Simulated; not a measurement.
# Run report: AlBSiH5F, molecular dynamics (part 1 of 4)

AlBSiH5F, computed with RKS BLYP-D4/def2-SVP.

It belongs to a series of runs on one base structure; here: dynamics from the highest image of the converged band. Figures and captions count atoms from 1; the log counts them from 0 in places.

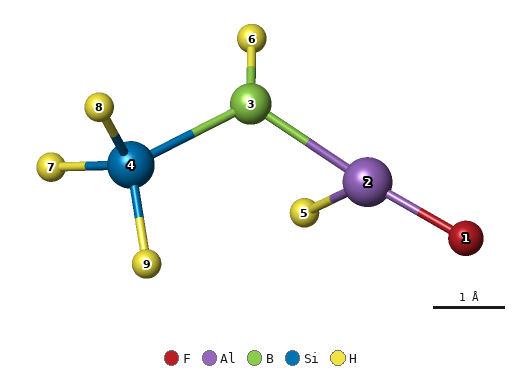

The starting structure (ball-and-stick view, seen at a tilt; atoms are numbered from 1 in the order of the input). Sticks mark near contacts. Bond lengths as drawn: Al–B 2.00 Å, Al–F 1.67 Å, Al–H 1.68 Å, B–H 1.21 Å, B–Si 2.02 Å and H–Si 1.50 to 1.51 Å.

Input:
```yaml
crystal:
  periodic: [false, false, false]
  atoms:
    - { symbol: F, position_ang: [-2.385363, -1.301879, 2.237185] }
    - { symbol: Al, position_ang: [-1.534342, -0.312257, 1.191206] }
    - { symbol: B, position_ang: [-0.652623, 0.515276, -0.395948] }
    - { symbol: Si, position_ang: [1.178497, -0.180461, -0.884567] }
    - { symbol: H, position_ang: [-0.412027, 0.819534, 1.716394] }
    - { symbol: H, position_ang: [-1.04861, 1.618975, -0.708124] }
    - { symbol: H, position_ang: [2.267229, 0.854599, -0.941287] }
    - { symbol: H, position_ang: [1.039509, -0.775933, -2.263299] }
    - { symbol: H, position_ang: [1.63623, -1.284054, 0.031239] }
basis:
  gaussian: { orbitals: def2-SVP }
hamiltonian:
  xc: blyp
  dispersion: d4
md:
  timestep: 0.5
  n_steps: 200
  ensemble: nve
  temperature: 300.0
  initial_velocities: maxwell_boltzmann
  seed: 4209
```

Launched with:
```bash
dft run input.yaml --threads 2 --pin off --max-ram 3072MiB --backend cpu --events-out ev --progress --plain --runs-dir out
```

What the program printed:
```
Engine: dft, x86_64-unknown-linux-gnu
Functional definition: BLYP
  parameter beta = 0.0042
  parameter a = 0.04918
  parameter b = 0.132
  parameter c = 0.2533
  parameter d = 0.349
  exchange = b88_x(beta = beta)
  correlation = lyp_c(a = a, b = b, c = c, d = d)
981 factors; their error is unknown
mean field evaluation 1: about -17934.7781 eV, gradient 4.7e1 eV
mean field evaluation 2: about -17919.5967 eV, gradient 9.9e1 eV
mean field evaluation 4: about -17940.4484 eV, gradient 8.8e0 eV
mean field evaluation 8: about -17940.7153 eV, gradient 1.2e-1 eV
mean field evaluation 16: about -17940.6504 eV, gradient 7.1e-5 eV
mean field -17940.65044185 eV, -659.3067431282 hartree, gradient 2.4e-5 eV, S^2 0.000000; 0 other end points of the search recorded, 0 dependent functions left out
the calculation of the forces begins
reference -17940.65081982 eV, -659.3067570184 hartree; 23, 23 occupied and 66, 66 virtual orbitals, 981 factors
md step     0: t =     0.00 fs  T =   300.0 K  F+E_penalty+E_count = -17941.00881912 eV  E_kin = 0.271446 eV  conserved = -17940.73737312 eV  (28 SCF iters)
these checks for a lower state are left out or cut short: starts, cluster_reference, orbital_swaps, neighbouring_geometries, increment
981 factors; their error is unknown
mean field -17940.64683003 eV, -659.3066103964 hartree, gradient 1.4e-5 eV, S^2 0.000000; 0 other end points of the search recorded, 0 dependent functions left out
the calculation of the forces begins
reference -17940.64720757 eV, -659.3066242706 hartree; 23, 23 occupied and 66, 66 virtual orbitals, 981 factors
md step     1: t =     0.50 fs  T =   296.2 K  F+E_penalty+E_count = -17941.00536698 eV  E_kin = 0.268005 eV  conserved = -17940.73736184 eV  (30 SCF iters, 3 dispersion substeps)
[... from here on the SCF iterations and repeated set-up lines of each step are left out, up to the last step ...]
md step     2: t =     1.00 fs  T =   284.6 K  F+E_penalty+E_count = -17940.99475715 eV  E_kin = 0.257481 eV  conserved = -17940.73727641 eV  (30 SCF iters, 3 dispersion substeps)
md step     3: t =     1.50 fs  T =   266.7 K  F+E_penalty+E_count = -17940.97841458 eV  E_kin = 0.241288 eV  conserved = -17940.73712637 eV  (30 SCF iters, 3 dispersion substeps)
md step     4: t =     2.00 fs  T =   245.2 K  F+E_penalty+E_count = -17940.95877048 eV  E_kin = 0.221834 eV  conserved = -17940.73693627 eV  (30 SCF iters, 3 dispersion substeps)
md step     5: t =     2.50 fs  T =   223.4 K  F+E_penalty+E_count = -17940.93884819 eV  E_kin = 0.202101 eV  conserved = -17940.73674722 eV  (30 SCF iters, 3 dispersion substeps)
md step     6: t =     3.00 fs  T =   204.5 K  F+E_penalty+E_count = -17940.92162573 eV  E_kin = 0.185021 eV  conserved = -17940.73660426 eV  (30 SCF iters, 3 dispersion substeps)
md step     7: t =     3.50 fs  T =   191.0 K  F+E_penalty+E_count = -17940.90934484 eV  E_kin = 0.172802 eV  conserved = -17940.73654250 eV  (30 SCF iters, 3 dispersion substeps)
md step     8: t =     4.00 fs  T =   183.9 K  F+E_penalty+E_count = -17940.90297709 eV  E_kin = 0.166403 eV  conserved = -17940.73657366 eV  (30 SCF iters, 3 dispersion substeps)
md step     9: t =     4.50 fs  T =   182.7 K  F+E_penalty+E_count = -17940.90203518 eV  E_kin = 0.165351 eV  conserved = -17940.73668398 eV  (30 SCF iters, 3 dispersion substeps)
md step    10: t =     5.00 fs  T =   185.6 K  F+E_penalty+E_count = -17940.90478635 eV  E_kin = 0.167948 eV  conserved = -17940.73683825 eV  (30 SCF iters, 3 dispersion substeps)
md step    11: t =     5.50 fs  T =   189.9 K  F+E_penalty+E_count = -17940.90878945 eV  E_kin = 0.171796 eV  conserved = -17940.73699382 eV  (30 SCF iters, 3 dispersion substeps)
md step    12: t =     6.00 fs  T =   192.8 K  F+E_penalty+E_count = -17940.91155729 eV  E_kin = 0.174444 eV  conserved = -17940.73711330 eV  (30 SCF iters, 3 dispersion substeps)
md step    13: t =     6.50 fs  T =   192.3 K  F+E_penalty+E_count = -17940.91113961 eV  E_kin = 0.173965 eV  conserved = -17940.73717432 eV  (30 SCF iters, 3 dispersion substeps)
md step    14: t =     7.00 fs  T =   187.1 K  F+E_penalty+E_count = -17940.90648209 eV  E_kin = 0.169310 eV  conserved = -17940.73717192 eV  (30 SCF iters, 3 dispersion substeps)
md step    15: t =     7.50 fs  T =   177.3 K  F+E_penalty+E_count = -17940.89752079 eV  E_kin = 0.160405 eV  conserved = -17940.73711571 eV  (30 SCF iters, 3 dispersion substeps)
md step    16: t =     8.00 fs  T =   163.6 K  F+E_penalty+E_count = -17940.88505381 eV  E_kin = 0.148031 eV  conserved = -17940.73702256 eV  (30 SCF iters, 3 dispersion substeps)
md step    17: t =     8.50 fs  T =   147.6 K  F+E_penalty+E_count = -17940.87048030 eV  E_kin = 0.133568 eV  conserved = -17940.73691189 eV  (29 SCF iters, 3 dispersion substeps)
md step    18: t =     9.00 fs  T =   131.2 K  F+E_penalty+E_count = -17940.85549171 eV  E_kin = 0.118689 eV  conserved = -17940.73680251 eV  (28 SCF iters, 3 dispersion substeps)
md step    19: t =     9.50 fs  T =   116.1 K  F+E_penalty+E_count = -17940.84177994 eV  E_kin = 0.105071 eV  conserved = -17940.73670927 eV  (30 SCF iters, 3 dispersion substeps)
md step    20: t =    10.00 fs  T =   104.1 K  F+E_penalty+E_count = -17940.83080251 eV  E_kin = 0.094161 eV  conserved = -17940.73664166 eV  (31 SCF iters, 3 dispersion substeps)
md step    21: t =    10.50 fs  T =    96.2 K  F+E_penalty+E_count = -17940.82362235 eV  E_kin = 0.087017 eV  conserved = -17940.73660492 eV  (30 SCF iters, 3 dispersion substeps)
md step    22: t =    11.00 fs  T =    93.1 K  F+E_penalty+E_count = -17940.82082041 eV  E_kin = 0.084221 eV  conserved = -17940.73659990 eV  (30 SCF iters, 3 dispersion substeps)
md step    23: t =    11.50 fs  T =    94.9 K  F+E_penalty+E_count = -17940.82247909 eV  E_kin = 0.085855 eV  conserved = -17940.73662379 eV  (31 SCF iters, 3 dispersion substeps)
md step    24: t =    12.00 fs  T =   101.2 K  F+E_penalty+E_count = -17940.82822665 eV  E_kin = 0.091557 eV  conserved = -17940.73666986 eV  (30 SCF iters, 3 dispersion substeps)
md step    25: t =    12.50 fs  T =   111.2 K  F+E_penalty+E_count = -17940.83733673 eV  E_kin = 0.100606 eV  conserved = -17940.73673046 eV  (31 SCF iters, 3 dispersion substeps)
md step    26: t =    13.00 fs  T =   123.9 K  F+E_penalty+E_count = -17940.84886094 eV  E_kin = 0.112065 eV  conserved = -17940.73679547 eV  (30 SCF iters, 3 dispersion substeps)
md step    27: t =    13.50 fs  T =   138.1 K  F+E_penalty+E_count = -17940.86178388 eV  E_kin = 0.124928 eV  conserved = -17940.73685578 eV  (29 SCF iters, 3 dispersion substeps)
md step    28: t =    14.00 fs  T =   152.8 K  F+E_penalty+E_count = -17940.87516774 eV  E_kin = 0.138263 eV  conserved = -17940.73690456 eV  (30 SCF iters, 3 dispersion substeps)
md step    29: t =    14.50 fs  T =   167.2 K  F+E_penalty+E_count = -17940.88826245 eV  E_kin = 0.151324 eV  conserved = -17940.73693852 eV  (30 SCF iters, 3 dispersion substeps)
md step    30: t =    15.00 fs  T =   180.8 K  F+E_penalty+E_count = -17940.90056212 eV  E_kin = 0.163605 eV  conserved = -17940.73695702 eV  (31 SCF iters, 3 dispersion substeps)
md step    31: t =    15.50 fs  T =   193.2 K  F+E_penalty+E_count = -17940.91181312 eV  E_kin = 0.174852 eV  conserved = -17940.73696116 eV  (30 SCF iters, 3 dispersion substeps)
md step    32: t =    16.00 fs  T =   204.5 K  F+E_penalty+E_count = -17940.92199746 eV  E_kin = 0.185046 eV  conserved = -17940.73695151 eV  (30 SCF iters, 3 dispersion substeps)
md step    33: t =    16.50 fs  T =   214.9 K  F+E_penalty+E_count = -17940.93132843 eV  E_kin = 0.194402 eV  conserved = -17940.73692642 eV  (30 SCF iters, 3 dispersion substeps)
md step    34: t =    17.00 fs  T =   224.8 K  F+E_penalty+E_count = -17940.94027682 eV  E_kin = 0.203396 eV  conserved = -17940.73688081 eV  (29 SCF iters, 3 dispersion substeps)
md step    35: t =    17.50 fs  T =   235.2 K  F+E_penalty+E_count = -17940.94961821 eV  E_kin = 0.212802 eV  conserved = -17940.73681626 eV  (29 SCF iters, 3 dispersion substeps)
md step    36: t =    18.00 fs  T =   247.2 K  F+E_penalty+E_count = -17940.96042156 eV  E_kin = 0.223683 eV  conserved = -17940.73673838 eV  (29 SCF iters, 3 dispersion substeps)
md step    37: t =    18.50 fs  T =   262.2 K  F+E_penalty+E_count = -17940.97394181 eV  E_kin = 0.237280 eV  conserved = -17940.73666212 eV  (30 SCF iters, 3 dispersion substeps)
md step    38: t =    19.00 fs  T =   281.6 K  F+E_penalty+E_count = -17940.99138974 eV  E_kin = 0.254783 eV  conserved = -17940.73660637 eV  (29 SCF iters, 3 dispersion substeps)
md step    39: t =    19.50 fs  T =   306.2 K  F+E_penalty+E_count = -17941.01365105 eV  E_kin = 0.277065 eV  conserved = -17940.73658592 eV  (29 SCF iters, 3 dispersion substeps)
md step    40: t =    20.00 fs  T =   336.5 K  F+E_penalty+E_count = -17941.04107233 eV  E_kin = 0.304467 eV  conserved = -17940.73660483 eV  (29 SCF iters, 3 dispersion substeps)
md step    41: t =    20.50 fs  T =   372.2 K  F+E_penalty+E_count = -17941.07341458 eV  E_kin = 0.336761 eV  conserved = -17940.73665376 eV  (29 SCF iters, 3 dispersion substeps)
md step    42: t =    21.00 fs  T =   412.5 K  F+E_penalty+E_count = -17941.10999967 eV  E_kin = 0.373283 eV  conserved = -17940.73671623 eV  (30 SCF iters, 3 dispersion substeps)
md step    43: t =    21.50 fs  T =   456.7 K  F+E_penalty+E_count = -17941.14996627 eV  E_kin = 0.413190 eV  conserved = -17940.73677589 eV  (30 SCF iters, 3 dispersion substeps)
md step    44: t =    22.00 fs  T =   503.6 K  F+E_penalty+E_count = -17941.19250796 eV  E_kin = 0.455684 eV  conserved = -17940.73682441 eV  (30 SCF iters, 3 dispersion substeps)
md step    45: t =    22.50 fs  T =   552.7 K  F+E_penalty+E_count = -17941.23698653 eV  E_kin = 0.500121 eV  conserved = -17940.73686509 eV  (30 SCF iters, 3 dispersion substeps)
md step    46: t =    23.00 fs  T =   603.4 K  F+E_penalty+E_count = -17941.28289102 eV  E_kin = 0.545978 eV  conserved = -17940.73691300 eV  (29 SCF iters, 3 dispersion substeps)
md step    47: t =    23.50 fs  T =   655.0 K  F+E_penalty+E_count = -17941.32965833 eV  E_kin = 0.592669 eV  conserved = -17940.73698952 eV  (29 SCF iters, 3 dispersion substeps)
md step    48: t =    24.00 fs  T =   706.5 K  F+E_penalty+E_count = -17941.37638637 eV  E_kin = 0.639269 eV  conserved = -17940.73711776 eV  (29 SCF iters, 3 dispersion substeps)
md step    49: t =    24.50 fs  T =   756.1 K  F+E_penalty+E_count = -17941.42145426 eV  E_kin = 0.684139 eV  conserved = -17940.73731536 eV  (29 SCF iters, 3 dispersion substeps)
md step    50: t =    25.00 fs  T =   800.7 K  F+E_penalty+E_count = -17941.46209486 eV  E_kin = 0.724520 eV  conserved = -17940.73757477 eV  (29 SCF iters, 3 dispersion substeps)
md step    51: t =    25.50 fs  T =   836.5 K  F+E_penalty+E_count = -17941.49473348 eV  E_kin = 0.756905 eV  conserved = -17940.73782807 eV  (29 SCF iters, 3 dispersion substeps)
md step    52: t =    26.00 fs  T =   860.9 K  F+E_penalty+E_count = -17941.51694549 eV  E_kin = 0.778937 eV  conserved = -17940.73800896 eV  (29 SCF iters, 3 dispersion substeps)
md step    53: t =    26.50 fs  T =   872.5 K  F+E_penalty+E_count = -17941.52752142 eV  E_kin = 0.789500 eV  conserved = -17940.73802101 eV  (29 SCF iters, 3 dispersion substeps)
md step    54: t =    27.00 fs  T =   872.4 K  F+E_penalty+E_count = -17941.52710259 eV  E_kin = 0.789355 eV  conserved = -17940.73774769 eV  (28 SCF iters, 3 dispersion substeps)
md step    55: t =    27.50 fs  T =   865.7 K  F+E_penalty+E_count = -17941.52046963 eV  E_kin = 0.783293 eV  conserved = -17940.73717626 eV  (28 SCF iters, 3 dispersion substeps)
md step    56: t =    28.00 fs  T =   862.4 K  F+E_penalty+E_count = -17941.51675246 eV  E_kin = 0.780284 eV  conserved = -17940.73646814 eV  (29 SCF iters, 3 dispersion substeps)
md step    57: t =    28.50 fs  T =   874.1 K  F+E_penalty+E_count = -17941.52681851 eV  E_kin = 0.790881 eV  conserved = -17940.73593776 eV  (29 SCF iters, 3 dispersion substeps)
md step    58: t =    29.00 fs  T =   909.2 K  F+E_penalty+E_count = -17941.55858227 eV  E_kin = 0.822691 eV  conserved = -17940.73589126 eV  (28 SCF iters, 3 dispersion substeps)
md step    59: t =    29.50 fs  T =   968.4 K  F+E_penalty+E_count = -17941.61262081 eV  E_kin = 0.876207 eV  conserved = -17940.73641417 eV  (29 SCF iters, 3 dispersion substeps)
md step    60: t =    30.00 fs  T =  1043.0 K  F+E_penalty+E_count = -17941.68101235 eV  E_kin = 0.943711 eV  conserved = -17940.73730138 eV  (29 SCF iters, 3 dispersion substeps)
md step    61: t =    30.50 fs  T =  1118.6 K  F+E_penalty+E_count = -17941.75033682 eV  E_kin = 1.012136 eV  conserved = -17940.73820103 eV  (29 SCF iters, 3 dispersion substeps)
md step    62: t =    31.00 fs  T =  1180.4 K  F+E_penalty+E_count = -17941.80685918 eV  E_kin = 1.068034 eV  conserved = -17940.73882552 eV  (29 SCF iters, 3 dispersion substeps)
md step    63: t =    31.50 fs  T =  1217.7 K  F+E_penalty+E_count = -17941.84088097 eV  E_kin = 1.101817 eV  conserved = -17940.73906410 eV  (28 SCF iters, 3 dispersion substeps)
md step    64: t =    32.00 fs  T =  1226.3 K  F+E_penalty+E_count = -17941.84857229 eV  E_kin = 1.109612 eV  conserved = -17940.73895983 eV  (29 SCF iters, 3 dispersion substeps)
md step    65: t =    32.50 fs  T =  1207.7 K  F+E_penalty+E_count = -17941.83139829 eV  E_kin = 1.092771 eV  conserved = -17940.73862717 eV  (29 SCF iters, 3 dispersion substeps)
md step    66: t =    33.00 fs  T =  1167.0 K  F+E_penalty+E_count = -17941.79413657 eV  E_kin = 1.055965 eV  conserved = -17940.73817110 eV  (29 SCF iters, 3 dispersion substeps)
md step    67: t =    33.50 fs  T =  1111.5 K  F+E_penalty+E_count = -17941.74335626 eV  E_kin = 1.005689 eV  conserved = -17940.73766695 eV  (28 SCF iters, 3 dispersion substeps)
md step    68: t =    34.00 fs  T =  1049.6 K  F+E_penalty+E_count = -17941.68693145 eV  E_kin = 0.949735 eV  conserved = -17940.73719694 eV  (29 SCF iters, 3 dispersion substeps)
md step    69: t =    34.50 fs  T =   990.0 K  F+E_penalty+E_count = -17941.63258852 eV  E_kin = 0.895768 eV  conserved = -17940.73682008 eV  (29 SCF iters, 3 dispersion substeps)
md step    70: t =    35.00 fs  T =   939.3 K  F+E_penalty+E_count = -17941.58645591 eV  E_kin = 0.849893 eV  conserved = -17940.73656292 eV  (29 SCF iters, 3 dispersion substeps)
md step    71: t =    35.50 fs  T =   902.0 K  F+E_penalty+E_count = -17941.55258398 eV  E_kin = 0.816156 eV  conserved = -17940.73642805 eV  (29 SCF iters, 3 dispersion substeps)
md step    72: t =    36.00 fs  T =   880.4 K  F+E_penalty+E_count = -17941.53304238 eV  E_kin = 0.796640 eV  conserved = -17940.73640279 eV  (29 SCF iters, 3 dispersion substeps)
md step    73: t =    36.50 fs  T =   875.1 K  F+E_penalty+E_count = -17941.52824901 eV  E_kin = 0.791781 eV  conserved = -17940.73646756 eV  (29 SCF iters, 3 dispersion substeps)
md step    74: t =    37.00 fs  T =   884.9 K  F+E_penalty+E_count = -17941.53731457 eV  E_kin = 0.800708 eV  conserved = -17940.73660668 eV  (29 SCF iters, 3 dispersion substeps)
md step    75: t =    37.50 fs  T =   907.8 K  F+E_penalty+E_count = -17941.55824204 eV  E_kin = 0.821427 eV  conserved = -17940.73681461 eV  (29 SCF iters, 3 dispersion substeps)
md step    76: t =    38.00 fs  T =   940.3 K  F+E_penalty+E_count = -17941.58787998 eV  E_kin = 0.850781 eV  conserved = -17940.73709875 eV  (29 SCF iters, 3 dispersion substeps)
md step    77: t =    38.50 fs  T =   977.2 K  F+E_penalty+E_count = -17941.62169346 eV  E_kin = 0.884225 eV  conserved = -17940.73746887 eV  (29 SCF iters, 3 dispersion substeps)
md step    78: t =    39.00 fs  T =  1012.0 K  F+E_penalty+E_count = -17941.65363736 eV  E_kin = 0.915714 eV  conserved = -17940.73792301 eV  (29 SCF iters, 3 dispersion substeps)
md step    79: t =    39.50 fs  T =  1036.9 K  F+E_penalty+E_count = -17941.67658366 eV  E_kin = 0.938163 eV  conserved = -17940.73842057 eV  (29 SCF iters, 3 dispersion substeps)
md step    80: t =    40.00 fs  T =  1043.9 K  F+E_penalty+E_count = -17941.68343516 eV  E_kin = 0.944549 eV  conserved = -17940.73888664 eV  (28 SCF iters, 3 dispersion substeps)
md step    81: t =    40.50 fs  T =  1026.5 K  F+E_penalty+E_count = -17941.66801590 eV  E_kin = 0.928832 eV  conserved = -17940.73918351 eV  (29 SCF iters, 3 dispersion substeps)
md step    82: t =    41.00 fs  T =   981.1 K  F+E_penalty+E_count = -17941.62679878 eV  E_kin = 0.887701 eV  conserved = -17940.73909773 eV  (28 SCF iters, 3 dispersion substeps)
md step    83: t =    41.50 fs  T =   910.4 K  F+E_penalty+E_count = -17941.56220304 eV  E_kin = 0.823753 eV  conserved = -17940.73844987 eV  (29 SCF iters, 3 dispersion substeps)
md step    84: t =    42.00 fs  T =   826.5 K  F+E_penalty+E_count = -17941.48515035 eV  E_kin = 0.747876 eV  conserved = -17940.73727458 eV  (29 SCF iters, 3 dispersion substeps)
md step    85: t =    42.50 fs  T =   749.5 K  F+E_penalty+E_count = -17941.41413215 eV  E_kin = 0.678168 eV  conserved = -17940.73596427 eV  (29 SCF iters, 3 dispersion substeps)
md step    86: t =    43.00 fs  T =   700.6 K  F+E_penalty+E_count = -17941.36911166 eV  E_kin = 0.633957 eV  conserved = -17940.73515502 eV  (30 SCF iters, 3 dispersion substeps)
md step    87: t =    43.50 fs  T =   692.9 K  F+E_penalty+E_count = -17941.36220823 eV  E_kin = 0.626906 eV  conserved = -17940.73530215 eV  (28 SCF iters, 3 dispersion substeps)
md step    88: t =    44.00 fs  T =   723.8 K  F+E_penalty+E_count = -17941.39119909 eV  E_kin = 0.654897 eV  conserved = -17940.73630247 eV  (30 SCF iters, 3 dispersion substeps)
md step    89: t =    44.50 fs  T =   777.4 K  F+E_penalty+E_count = -17941.44099688 eV  E_kin = 0.703409 eV  conserved = -17940.73758815 eV  (30 SCF iters, 3 dispersion substeps)
md step    90: t =    45.00 fs  T =   832.5 K  F+E_penalty+E_count = -17941.49181705 eV  E_kin = 0.753236 eV  conserved = -17940.73858096 eV  (30 SCF iters, 3 dispersion substeps)
md step    91: t =    45.50 fs  T =   871.7 K  F+E_penalty+E_count = -17941.52777147 eV  E_kin = 0.788748 eV  conserved = -17940.73902308 eV  (30 SCF iters, 3 dispersion substeps)
md step    92: t =    46.00 fs  T =   886.5 K  F+E_penalty+E_count = -17941.54105594 eV  E_kin = 0.802082 eV  conserved = -17940.73897370 eV  (30 SCF iters, 3 dispersion substeps)
md step    93: t =    46.50 fs  T =   876.2 K  F+E_penalty+E_count = -17941.53139744 eV  E_kin = 0.792765 eV  conserved = -17940.73863277 eV  (30 SCF iters, 3 dispersion substeps)
md step    94: t =    47.00 fs  T =   845.3 K  F+E_penalty+E_count = -17941.50301482 eV  E_kin = 0.764835 eV  conserved = -17940.73817984 eV  (30 SCF iters, 3 dispersion substeps)
md step    95: t =    47.50 fs  T =   800.4 K  F+E_penalty+E_count = -17941.46193076 eV  E_kin = 0.724220 eV  conserved = -17940.73771040 eV  (30 SCF iters, 3 dispersion substeps)
md step    96: t =    48.00 fs  T =   749.1 K  F+E_penalty+E_count = -17941.41506726 eV  E_kin = 0.677787 eV  conserved = -17940.73728056 eV  (30 SCF iters, 3 dispersion substeps)
md step    97: t =    48.50 fs  T =   698.9 K  F+E_penalty+E_count = -17941.36929341 eV  E_kin = 0.632379 eV  conserved = -17940.73691486 eV  (30 SCF iters, 3 dispersion substeps)
md step    98: t =    49.00 fs  T =   656.3 K  F+E_penalty+E_count = -17941.33046053 eV  E_kin = 0.593844 eV  conserved = -17940.73661675 eV  (28 SCF iters, 3 dispersion substeps)
md step    99: t =    49.50 fs  T =   626.4 K  F+E_penalty+E_count = -17941.30319131 eV  E_kin = 0.566805 eV  conserved = -17940.73638589 eV  (30 SCF iters, 3 dispersion substeps)
```

Time and hardware: the BLYP-D4/def2-SVP dynamics run behind this (9 atoms in its input) needed 3.5 min (wall time) on 2 threads of Intel Xeon Platinum 8488C (Sapphire Rapids), with a peak memory of 0.14 GiB. The host was shared, so the time is rough. The program was a development build.
